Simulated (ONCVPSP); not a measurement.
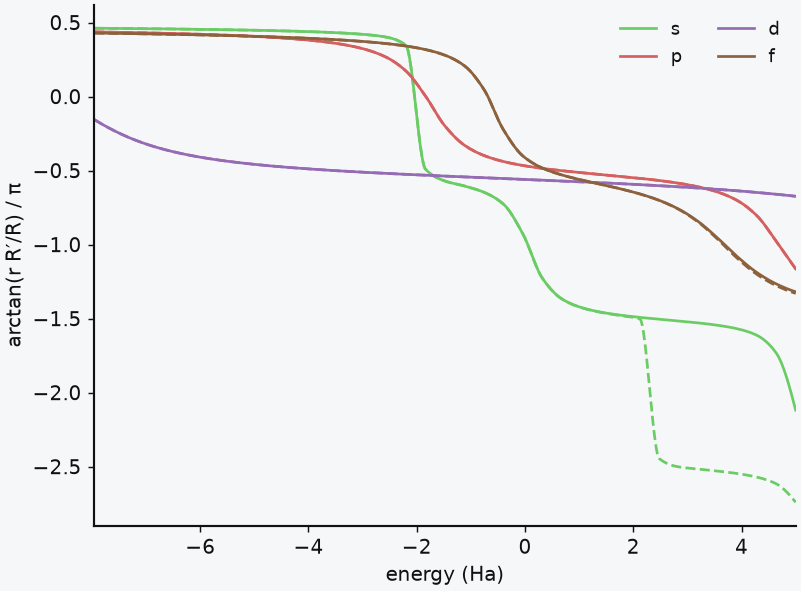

Unwrapped phase arctan(r R′/R) in units of π against energy, all-electron (solid) and pseudo (dashed); the pseudo phase is matched to the all-electron one at the reference energy. Here R(r) is the radial function. A near-vertical step is a level narrower than the spacing of the points behind the curves.

ONCVPSP 4.0.1 input (lines: element, Z, core and valence counts, functional; n l f; lmax; l rc ep ncon nbas qcut; lloc lpopt rc5 dvloc0; l nproj debl; icmod fcfact rcfact), BLYP, scalar-relativistic:

```
  Er 68.00    8    5  -106131      upf
    1    0    2.00
    2    0    2.00
    2    1    6.00
    3    0    2.00
    3    1    6.00
    3    2   10.00
    4    0    2.00
    4    1    6.00
    4    2   10.00
    4    3   12.00
    5    0    2.00
    5    1    6.00
    6    0    2.00
    3
    0    2.40    0.00    5    9    6.10
    1    1.65    0.00    4    8    5.80
    2    0.85    0.00    5   10   18.90
    3    1.30    0.00    4    8   11.30
    4    5    0.60   -1.00
    0    2    1.30
    1    3    0.70
    2    2    1.40
    3    2    1.50
    4    0.65    0.00
```

In the p channel the program set the typed energies aside and used -0.961, 0.250, 0.950 Ha. In the d channel the program set the typed energies aside and used -6.066, 0.250 Ha.

Over which energies does the pseudo-atom scatter like the all-electron atom (phases within 0.05 rad)?

s: up to about 2.1 Ha; p: over the whole range drawn; d: over the whole range drawn; f: over the whole range drawn.

Does the potential have spurious states?

Going away from the reference energies, the phases part by more than π/2 in: s at about 2.3 Ha (above its reference energy, pseudo phase lower, at the flagged ghost). Such a step is either a state that only one of the two atoms has or an ordinary level shifted in energy. The separate test gives: GHOST(-) flagged for s at -835.0 eV, p at -237.8 eV; GHOST(+) flagged for s at 66.1 eV. The bound ghosts lie below the range of the plot.

Run time: the ONCVPSP run behind this needed 8.9 s on one thread (processor not recorded).
